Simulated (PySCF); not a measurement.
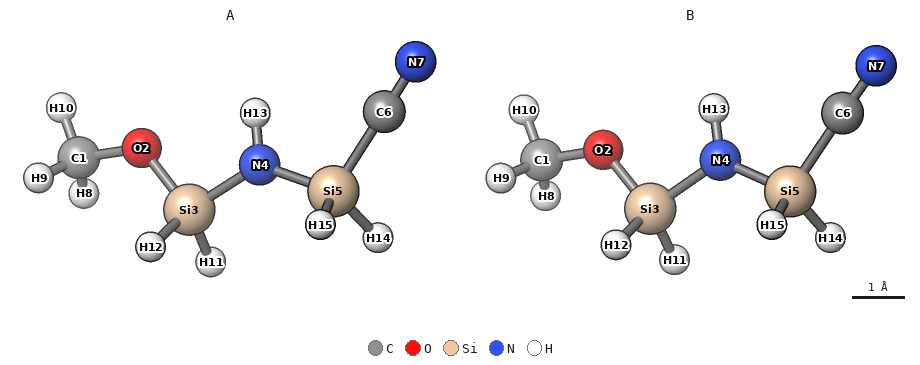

Two geometries of C2H8N2OSi2, drawn at one scale. One is the start of a relaxation, the other its converged end. The picture is a ball-and-stick view, seen from a free direction.

Computed with PySCF 2.14.0, density-fitted response routines, PBE0-D3(BJ)/def2-SVP geometry optimisation, gas phase. 

Which of the two is the end point?

Structure A is the relaxed one. The start comes from GFN2-xTB. Its atoms were then displaced at random by about 0.01 Å. The atom that moves furthest after the best rigid fit is H15 (0.19 Å). By element the largest moves are H 0.19 Å, N 0.10 Å, Si 0.08 Å, C 0.08 Å, O 0.05 Å. Near-neighbour distances that change, for instance: O2–Si3 1.603 → 1.656 Å, C1–H8 1.065 → 1.105 Å, N4–Si5 1.685 → 1.724 Å, Si5–H14 1.452 → 1.490 Å. Among the angles between lasting bonds that change: Si5–N4–H13 122.5° → 115.8°, Si3–N4–Si5 126.2° → 132.4°, N4–Si3–H12 109.3° → 111.9°. The energy falls by 0.240 eV in 4 geometry steps.

The PBE0-D3(BJ)/def2-SVP geometry optimisation behind this (15 atoms in its input) took 29 s of wall time on one thread of Intel Xeon 6975P-C, with a peak memory of 0.59 GiB. The host was shared, so the time is rough.
